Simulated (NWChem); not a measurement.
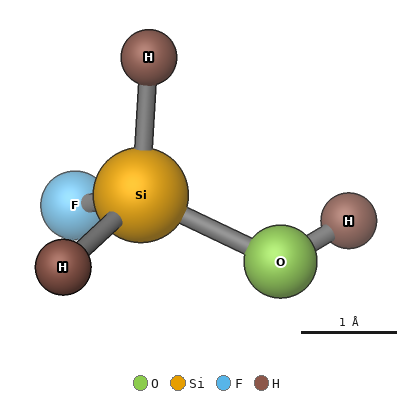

The input geometry (ball-and-stick view, seen at a tilt).

## SiH3OF: single-point calculation

SiH3OF, computed with CCSD(T)/3-21G, RHF (NWChem 7.3.0).

### Input
```
start fh3osi
title "FH3OSi energy"
memory total 2200 mb
geometry units atomic noautosym nocenter noautoz
  O      3.35394262     6.49871145     2.90023827
  Si     5.90856888     7.38281982     4.37522620
  F      7.91817923     5.13659686     4.49295614
  H      2.22749577     5.33558502     3.70987253
  H      7.00576276     9.45473444     2.87058847
  H      5.37702672     8.08097913     7.03414645
end
basis spherical bse
  * library 3-21G
end
scf
  thresh 1e-08
  maxiter 80
  print low
end
ccsd
  freeze core 7
  maxiter 60
end
task ccsd(t) energy
```

Run on 1 thread of Intel Xeon @ 2.90GHz (Ice Lake), 16 GiB of memory available, shared host.

Launch command:
```bash
nwchem fh3osi.nw > fh3osi.out
```

### What the program printed
```
Northwest Computational Chemistry Package (NWChem) 7.3.0
             --------------------------------------------------------

           Job information
           ---------------

    nwchem branch   = 7.3.0
    use scalapack   = T
    input           = fh3osi.nw
    prefix          = fh3osi.
    data base       = ./fh3osi.db
    status          = startup
    nproc           =        1

           Memory information
           ------------------

    heap     =     72089594 doubles =      550.0 Mbytes
    stack    =     72089599 doubles =      550.0 Mbytes
    global   =    144179200 doubles =     1100.0 Mbytes (distinct from heap & stack)
    total    =    288358393 doubles =     2200.0 Mbytes
    verify   = yes
    hardfail = no

           Directory information
           ---------------------

  0 permanent = .
  0 scratch   = .

                                NWChem Input Module
                                -------------------

                                   FH3OSi energy
                                   -------------

                             Geometry "geometry" -> ""
                             -------------------------

 Output coordinates in a.u. (scale by  1.000000000 to convert to a.u.)

  No.       Tag          Charge          X              Y              Z
 ---- ---------------- ---------- -------------- -------------- --------------
    1 O                    8.0000     3.35394262     6.49871145     2.90023827
    2 Si                  14.0000     5.90856888     7.38281982     4.37522620
    3 F                    9.0000     7.91817923     5.13659686     4.49295614
    4 H                    1.0000     2.22749577     5.33558502     3.70987253
    5 H                    1.0000     7.00576276     9.45473444     2.87058847
    6 H                    1.0000     5.37702672     8.08097913     7.03414645

      Atomic Mass
      -----------

      O                 15.994910
      Si                27.976930
      F                 18.998400
      H                  1.007825

 Effective nuclear repulsion energy (a.u.)     119.5281852128

            Nuclear Dipole moment (a.u.)
            ----------------------------
        X                 Y               Z
 ---------------- ---------------- ----------------
   195.4254036000   224.4498394100   138.5062856700

            XYZ format geometry
            -------------------
     6
 geometry
 O                     1.77483013     3.43897025     1.53474011
 Si                    3.12668023     3.90682028     2.31527016
 F                     4.19012030     2.71817020     2.37757017
 H                     1.17874008     2.82347020     1.96318014
 H                     3.70729026     5.00323036     1.51905011
 H                     2.84540021     4.27627031     3.72231027

 ==============================================================================
                                internuclear distances
 ------------------------------------------------------------------------------
       center one      |      center two      | atomic units |       a.u.
 ------------------------------------------------------------------------------
    2 Si               |   1 O                |     3.07951  |     3.07951
    3 F                |   2 Si               |     3.01627  |     3.01627
    4 H                |   1 O                |     1.81032  |     1.81032
    5 H                |   2 Si               |     2.78579  |     2.78579
    6 H                |   2 Si               |     2.79997  |     2.79997
 ------------------------------------------------------------------------------
                         number of included internuclear distances:          5
 ==============================================================================

 ==============================================================================
                                 internuclear angles
 ------------------------------------------------------------------------------
        center 1       |       center 2       |       center 3       |  degrees
 ------------------------------------------------------------------------------
    2 Si               |   1 O                |   4 H                |   119.11
    1 O                |   2 Si               |   3 F                |   110.95
    1 O                |   2 Si               |   5 H                |   106.35
    1 O                |   2 Si               |   6 H                |   111.65
    3 F                |   2 Si               |   5 H                |   108.21
    3 F                |   2 Si               |   6 H                |   105.97
    5 H                |   2 Si               |   6 H                |   113.72
 ------------------------------------------------------------------------------
                            number of included internuclear angles:          7
 ==============================================================================

 Summary of "ao basis" -> "" (spherical)
 ------------------------------------------------------------------------------
       Tag                 Description            Shells   Functions and Types
 ---------------- ------------------------------  ------  ---------------------
 *                           3-21G                    on all atoms

                      Basis "ao basis" -> "ao basis" (spherical)
                      -----
  [basis functions not shown]

 Summary of "ao basis" -> "ao basis" (spherical)
 ------------------------------------------------------------------------------
       Tag                 Description            Shells   Functions and Types
 ---------------- ------------------------------  ------  ---------------------
 O                           3-21G                   5        9   3s2p
 Si                          3-21G                   7       13   4s3p
 F                           3-21G                   5        9   3s2p
 H                           3-21G                   2        2   2s

                                 NWChem SCF Module
                                 -----------------

                                   FH3OSi energy

  ao basis        = "ao basis"
  functions       =    37
  atoms           =     6
  closed shells   =    17
  open shells     =     0
  charge          =   0.00
  wavefunction    = RHF
  input vectors   = atomic
  output vectors  = ./fh3osi.movecs
  use symmetry    = F
  symmetry adapt  = F

 Forming initial guess at       0.0s

 Starting SCF solution at       0.1s

       Final RHF  results
       ------------------

         Total SCF energy =   -462.580490644359
      One-electron energy =   -880.573514448257
      Two-electron energy =    298.464838591091
 Nuclear repulsion energy =    119.528185212807

        Time for solution =      0.6s

                   Four-Index Transformation
                   -------------------------
          Number of basis functions:             37
          Number of shells:                      23
          Number of occupied orbitals:           17
          Number of occ. correlated orbitals:    10
          Block length:                          16
          Superscript MO index range:      8 -   17
          Subscript MO index range:        8 -   37
          MO coefficients read from:  ./fh3osi.movecs
          Number of operator matrices in core:  110
          Half-transformed integrals produced

     Pass:    1     Index range:    8  -   17     Time:      0.17
 ------------------------------------------
 MP2 Energy (coupled cluster initial guess)
 ------------------------------------------
 Reference energy:           -462.580490644358918
 MP2 Corr. energy:             -0.287384099196999
 Total MP2 energy:           -462.867874743555944

 ****************************************************************************
              the segmented parallel ccsd program:    1 nodes
 ****************************************************************************

 level of theory    ccsd(t)
 number of core         7
 number of occupied    10
 number of virtual     20
 number of deleted      0
 total functions       37
 number of shells      23
 basis label          566

   ***** ccsd parameters *****
   iprt   =     0
   convi  =  0.100E-05
   maxit  =    60
   mxvec  =     5
 memory            144175764
  Using  1 OpenMP thread(s) in CCSD
  Failed reading restart vector from ./fh3osi.t2
  Using MP2 initial guess vector

 iter     correlation     delta       rms       T2     Non-T2      Main
             energy      energy      error      ampl     ampl      Block
                                                time     time      time
   1     -0.2893504594 -2.894D-01  2.382D-02     0.33     0.00     0.31
   2     -0.2985275681 -9.177D-03  3.994D-02     0.33     0.00     0.31
   3     -0.2995734799 -1.046D-03  1.947D-02     0.33     0.00     0.32
   4     -0.3009023110 -1.329D-03  2.154D-03     0.34     0.00     0.32
   5     -0.3010134421 -1.111D-04  1.571D-03     0.33     0.00     0.31
   6     -0.3009986248  1.482D-05  7.781D-05     0.33     0.00     0.31
   7     -0.3009996591 -1.034D-06  3.865D-05     0.33     0.00     0.31
   8     -0.3009991391  5.200D-07  7.799D-06     0.33     0.00     0.31
   9     -0.3009991603 -2.124D-08  3.938D-06     0.33     0.00     0.31
  10     -0.3009993266 -1.662D-07  1.475D-06     0.33     0.00     0.31
  11     -0.3009994416 -1.150D-07  5.084D-07     0.33     0.00     0.31
                  *************converged*************

 -----------
 CCSD Energy
 -----------
 Reference energy:            -462.580490644358918
 CCSD corr. energy:             -0.300999441595794
 Total CCSD energy:           -462.881490085954738

 --------------------------------
 Spin Component Scaled (SCS) CCSD
 --------------------------------
 Same spin contribution:                 -0.059174116974516
 Same spin scaling factor:                1.130000000000000
 Opposite spin contribution:             -0.241825324621279
 Opposite spin scaling fact.:             1.270000000000000
 SCS-CCSD correlation energy:            -0.373984914450227
 Total SCS-CCSD energy:                -462.954475558809122
 memory            144175764

*********triples calculation*********

nkpass=    1; nvpass=    1; memdrv=          32820; memtrn=         211890; memavail=      144175548
 memory available/node                      144175548
 total number of virtual orbitals        20
 number of virtuals per integral pass    20
 number of integral evaluations           1
 number of occupied per triples pass     10
 number of triples passes                 1

 commencing integral evaluation        1 at           3.84
  symmetry use  F
 commencing triples evaluation - blocking       1
 Time for integral evaluation pass     1        0.28
 Time for triples evaluation pass      1        0.17

 pseudo-e(mp4)  -0.54945250779979E-02
 pseudo-e(mp5)   0.73277438172983E-03
        e(t)    -0.47617506962681E-02

 --------------
 CCSD(T) Energy
 --------------
 Reference energy:                    -462.580490644358918

 CCSD corr. energy:                     -0.300999441595794
 T(CCSD) corr. energy:                  -0.005494525077998
 Total CCSD+T(CCSD) energy:           -462.886984611032688

 CCSD corr. energy:                     -0.300999441595794
 (T) corr. energy:                      -0.004761750696268
 Total CCSD(T) energy:                -462.886251836650956

 routine      calls  cpu(0)   cpu-min  cpu-ave  cpu-max   i/o
 aoccsd          1     0.00     0.00     0.00     0.00    0.00
 iterdrv         1     0.00     0.00     0.00     0.00    0.00
 pampt          11     0.02     0.02     0.02     0.02    0.00
 t2pm           11     0.03     0.03     0.03     0.03    0.00
 sxy            11     0.07     0.07     0.07     0.07    0.00
 ints       814286     2.74     2.74     2.74     2.74    0.00
 t2eri        3036     0.31     0.31     0.31     0.31    0.00
 idx2         3036     0.19     0.19     0.19     0.19    0.00
 idx34          11     0.02     0.02     0.02     0.02    0.00
 ht2pm          11     0.05     0.05     0.05     0.05    0.00
 itm            11     0.11     0.11     0.11     0.11    0.00
 pdiis          11     0.00     0.00     0.00     0.00    0.00
 triples         1     0.00     0.00     0.00     0.00    0.00
 rdtrpo          1     0.00     0.00     0.00     0.00    0.00
 trpmos          1     0.28     0.28     0.28     0.28    0.00
 trpdrv          1     0.02     0.02     0.02     0.02    0.00
 dovvv       22000     0.06     0.06     0.06     0.06    0.00
 doooo       22000     0.04     0.04     0.04     0.04    0.00
 tengy       20000     0.04     0.04     0.04     0.04    0.00
 Total                 3.99     3.99     3.99     3.99    0.00

 Task  times  cpu:        5.0s     wall:        5.0s
 Total times  cpu:        5.0s     wall:        5.0s
```

### Results in brief

```csv
quantity,value
outcome,converged
total energy,−462.886252 hartree
SCF energy,−462.580491 hartree
MP2 energy,−462.867875 hartree
CCSD energy,−462.881490 hartree
correlation energy,−0.305761 hartree
(T) correction,−0.004762 hartree
basis functions,37
wall time,5.7 s
peak memory,0.11 GiB
```
